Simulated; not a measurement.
## Single-point calculation of ThAs

- system: ThAs (Fm-3m, 2 atoms in the cell)
- method: DFT, PBE, plane waves, PAW, spin-orbit coupling

The structure was built on a prototype by a generator; it need not be a known phase. Some settings of this run were made unusual or wrong on purpose. Figures and captions count atoms from 1; the log counts them from 0 in places.

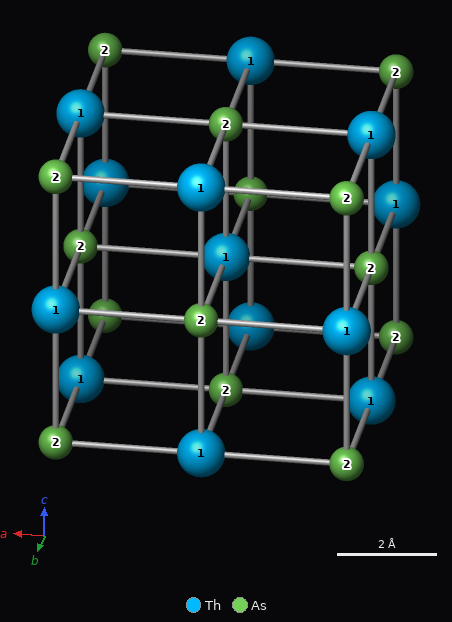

Fig. 1: The structure (ball-and-stick view of the cell 4 times as large as that of the calculation, set on its symmetry axes, seen at an oblique angle; atoms are numbered from 1 in the order of the input). Near neighbours in the crystal (not all of them lie inside the picture): Th has 6 As at 2.99 Å; As has 6 Th at 2.99 Å.

Input
```yaml
crystal:
  lattice:
    - [0.0, 2.9860014484, 2.9860014484]
    - [2.9860014484, 0.0, 2.9860014484]
    - [2.9860014484, 2.9860014484, 0.0]
  atoms:
    - { symbol: Th, position: [0.5, 0.5, 0.5] }
    - { symbol: As, position: [0.0, 0.0, 0.0] }
basis:
  ecutwfc: 420
  ecutrho_ratio: 4
kpoints:
  mp_grid: { grid: [1, 1, 1] }
hamiltonian:
  xc: pbe
scf:
  occupations: { method: gaussian, width: 0.05 }
  max_iter: 80
output:
  forces: true
  stress: true
magnetization:
  noncollinear: true
  spin_orbit: true
```

Machine: 4 threads of Arm Neoverse V2, 24 GiB of memory available, shared host.

Launched with:
```bash
dft run input.yaml --threads 4 --pin off --max-ram 9216MiB --backend cpu --events-out ev --progress --plain --runs-dir out
```

What the program printed
```
Engine: dft, aarch64-unknown-linux-gnu
Pseudopotentials: kind: paw_fr
Pseudopotential: Th, paw_fr, valence charge 12, recommended cutoff 420 eV (normal), Th.paw#standard-fr
Pseudopotential: As, paw_fr, valence charge 15, recommended cutoff 420 eV (normal), As.paw#standard-fr
Functional definition: PBE
  parameter kappa = 0.804
  parameter beta = 0.06672455060314922
  exchange = pbe_x(kappa = kappa, mu = beta*pi^2/3)
  correlation = pbe_c(beta = beta)
non-collinear run that drives no moment, with spin-orbit: no starting moment large enough to seed its density (crystal.atoms[].spin), no starting occupations that ask for one, no magnetisation constraint and no magnetic field, so the semilocal B_xc is pinned to zero
Crystal: 2 atoms, lattice volume = 53.248 Å³
Basis set: ecut = 420 eV, 1037 PW (Γ), exchange–correlation on 60×60×60 points (8 copies of the dense FFT grid, shifted against one another)
Bands: 36, of which v1, the nominal top of the filled ones, is band 27 counted from 1 (26 counted from 0)
Symmetry: 48 space group operations + 48 with time reversal
Magnetic group: BNS 225.117 (UNI 1619), of the structure as read, at distance tolerance 3.8e-5 Å
k-points: 1
Projection manifold: j_resolved (fully-relativistic pseudo-atomic orbitals)
Non-local potential: Th, projectors of the file, l = 0: 3, l = 1: 4, l = 2: 4, l = 3: 6
Non-local potential: As, projectors of the file, l = 0: 2, l = 1: 4, l = 2: 6, l = 3: 2
PAW form: soft (Blöchl's): semilocal exchange-correlation on the pseudo side does not see the compensation charge
PAW one-centre angular grid: Th, 590 points (default); XC on 64 Gauss nodes
PAW one-centre angular grid: As, 590 points (default); XC on 64 Gauss nodes
Initial density: superposition of atomic densities (chi_scale 0.1, normalization cell, long waves kept (reshape's long-wave potential 0.00 eV rms))
Initial wavefunctions: pseudopotential atomic-orbital guess
Functional: x = pbe(κ = 0.804, μ = 0.2195149727645171), c = pbe(β = 0.06672455060314922)
SCF iter   1: F=—  HF=-18157.101787 eV  |F-HF|=—  |Δ(HF+E_count)|=         —  Δρ=6.36e-2  dr2=3.07e0  dr2_m=0.00e0 (ungated)  ethr=3.10e-3  |M|=0.00e0 ∫|m|=0.00e0 μB  |m|>n=0.0e0 m-floor=0.0e0 τ_xc=0.0e0  β_m=0.30  ⟨swp⟩=4.0  Hψ=79  notcnv=0
preconditioner: auto → none  [insulator: Δε(μ)=1.284 eV  Ē_g=8.382 eV  σ=0.050 eV  W_gap=0.75  n_scr=14 (ndim 8)  ℏωp=18.3 eV  f_vac=0.000  D(μ)=35.95/eV (n_scr^D=1242)  ε∞_Penn≈5.8]
SCF iter   2: F=—  HF=-18156.628472 eV  |F-HF|=—  |Δ(HF+E_count)|=   4.73e-1  Δρ=3.63e-2  dr2=8.80e-1  dr2_m=0.00e0 (ungated)  ethr=3.10e-3  |M|=0.00e0 ∫|m|=0.00e0 μB  |m|>n=0.0e0 m-floor=0.0e0 τ_xc=0.0e0  β_m=0.33  ⟨swp⟩=3.0  Hψ=40  notcnv=0  defer=2
SCF iter   3: F=—  HF=-18156.548526 eV  |F-HF|=—  |Δ(HF+E_count)|=   7.99e-2  Δρ=2.28e-2  dr2=2.69e-1  dr2_m=0.00e0 (ungated)  ethr=3.10e-3  |M|=0.00e0 ∫|m|=0.00e0 μB  |m|>n=0.0e0 m-floor=0.0e0 τ_xc=0.0e0  β_m=0.45  ⟨swp⟩=2.0  Hψ=25  notcnv=0  defer=2
SCF iter   4: F=—  HF=-18156.605851 eV  |F-HF|=—  |Δ(HF+E_count)|=   5.73e-2  Δρ=4.73e-3  dr2=8.55e-3  dr2_m=0.00e0 (ungated)  ethr=9.97e-4  |M|=0.00e0 ∫|m|=0.00e0 μB  |m|>n=0.0e0 m-floor=0.0e0 τ_xc=0.0e0  β_m=0.52  ⟨swp⟩=2.0  Hψ=25  notcnv=0  defer=2
SCF iter   5: F=—  HF=-18156.613090 eV  |F-HF|=—  |Δ(HF+E_count)|=   7.24e-3  Δρ=1.20e-3  dr2=4.39e-4  dr2_m=0.00e0 (ungated)  ethr=3.17e-5  |M|=0.00e0 ∫|m|=0.00e0 μB  |m|>n=0.0e0 m-floor=0.0e0 τ_xc=0.0e0  β_m=0.56  ⟨swp⟩=3.0  Hψ=34  notcnv=0  defer=2
SCF iter   6: F=—  HF=-18156.613546 eV  |F-HF|=—  |Δ(HF+E_count)|=   4.57e-4  Δρ=2.93e-4  dr2=4.68e-5  dr2_m=0.00e0 (ungated)  ethr=1.63e-6  |M|=0.00e0 ∫|m|=0.00e0 μB  |m|>n=0.0e0 m-floor=0.0e0 τ_xc=0.0e0  β_m=0.76  ⟨swp⟩=2.0  Hψ=23  notcnv=0  defer=2
SCF iter   7: F=—  HF=-18156.613562 eV  |F-HF|=—  |Δ(HF+E_count)|=   1.58e-5  Δρ=6.51e-5  dr2=4.50e-6  dr2_m=0.00e0 (ungated)  ethr=1.73e-7  |M|=0.00e0 ∫|m|=0.00e0 μB  |m|>n=0.0e0 m-floor=0.0e0 τ_xc=0.0e0  β_m=0.79  ⟨swp⟩=2.0  Hψ=27  notcnv=0  defer=2
SCF iter   8: F=—  HF=-18156.613561 eV  |F-HF|=—  |Δ(HF+E_count)|=   7.71e-7  Δρ=1.42e-5  dr2=2.11e-7  dr2_m=0.00e0 (ungated)  ethr=1.67e-8  |M|=0.00e0 ∫|m|=0.00e0 μB  |m|>n=0.0e0 m-floor=0.0e0 τ_xc=0.0e0  β_m=0.90  ⟨swp⟩=2.0  Hψ=20  notcnv=0  defer=2
SCF iter   9: F=-18156.613561 eV  HF=-18156.613561 eV  |F-HF|=4.18e-10  |Δ(HF+E_count)|=   3.65e-8  Δρ=8.95e-7  dr2=5.65e-10  dr2_m=0.00e0 (ungated)  ethr=3.70e-10  |M|=0.00e0 ∫|m|=0.00e0 μB  |m|>n=0.0e0 m-floor=0.0e0 τ_xc=0.0e0  ⟨swp⟩=12.0  Hψ=85  notcnv=0
SCF 1 converged in 9 iterations: F = -18156.613561 eV  dr2 = 5.65e-10
  greatest PAW one-centre occupation: 0.999 electrons in one spin orbital (limit 2), on the As atom at site 1 (counted from 0), in its partial waves of l = 2
```

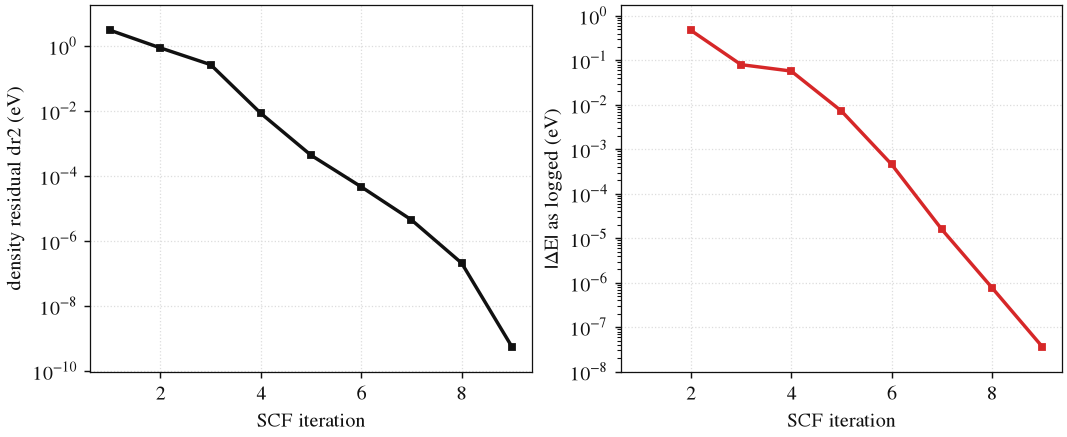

Fig. 2: Convergence of the self-consistent field: density residual dr2 and size of the energy change against the SCF iteration. The residual falls at every step.

```
SCF converged after 9 iterations
Magnetization: |M| = 0.0000 μB,  M = (+0.0000, +0.0000, +0.0000) μB
Absolute magnetization: 0.0000 μB (∫|m|)
  site 0: m = (+0.0000, +0.0000, +0.0000) μB, |m| = 0.0000 μB  (R = 1.23 Å)
  site 1: m = (+0.0000, +0.0000, +0.0000) μB, |m| = 0.0000 μB  (R = 1.23 Å)
Free energy (F): -18156.613561 eV
Harris-Foulkes:  -18156.613561 eV  (|F-HF|=4.18e-10)
Internal energy: -18156.568621 eV  (E = F + TS)
E sigma→0 (E₀):  -18156.591091 eV
Entropy (-TS):   -0.044940 eV (-22.470 meV/atom)
Fermi energy:    14.272191 eV
--- Per-component energies (eV) ---
  E_band       = -165.891301
  E_kinetic    = 354.678112
  E_local      = -2197.005773  (includes V_loc(G=0)·N_el)
  E_nonlocal   = -500.223539
  E_hartree    = 1131.702489
  E_xc         = -468.399884
  E_vxc        = -256.532601  (∫ρ·V_xc dr)
  E_paw        = -13964.715799  (= ΣΔE_a)
  E_vpaw       = 169.787227  (= ΣTr[D̂ρ^β])
  E_aug_tail   = 0.000007  (compensation charges beyond the density's cutoff)
  E_ewald      = -2512.604234
  E_smearing   = -0.044940  (= −TS)
  E_closure    = -0.000000  (closes the sum)
  Σ components = -18156.613561   (vs F -18156.613561, Δ=0.00e0)
--- Forces (eV/Å), atoms counted from 1 ---
  atom   1  Th     0.00000000     0.00000000     0.00000000
  atom   2  As     0.00000000     0.00000000    -0.00000000
  max |Σ_I F_I| component: 3.32e-23 eV/Å
--- Stress (GPa, compression-positive) ---
       19.374602       0.000000       0.000000
       -0.000000      19.374602      -0.000000
        0.000000      -0.000000      19.374602
  P = ⅓ Tr σ = 19.3746 GPa (193.746 kbar)
```

What the run reported

```csv
quantity,value
outcome,converged
space group (tolerance 0.01 Å),Fm-3m (225)
electrons treated,27
free energy,−18156.6136 eV
Fermi energy,14.272 eV
net moment of the cell,0.00 μB
integrated absolute moment,0.00 μB
pressure,19.37 GPa
largest force (length of the vector),under 0.001 eV/Å
wall time,0.59 s (CPU time 1.5 s)
peak memory,0.42 GiB
```

A setting was made wrong on purpose: one k-point for a small cell (`kpoints.mp_grid.grid`). One point cannot sample the zone of a small cell. The program still converged, but the numbers can't be taken as results for the intended system.
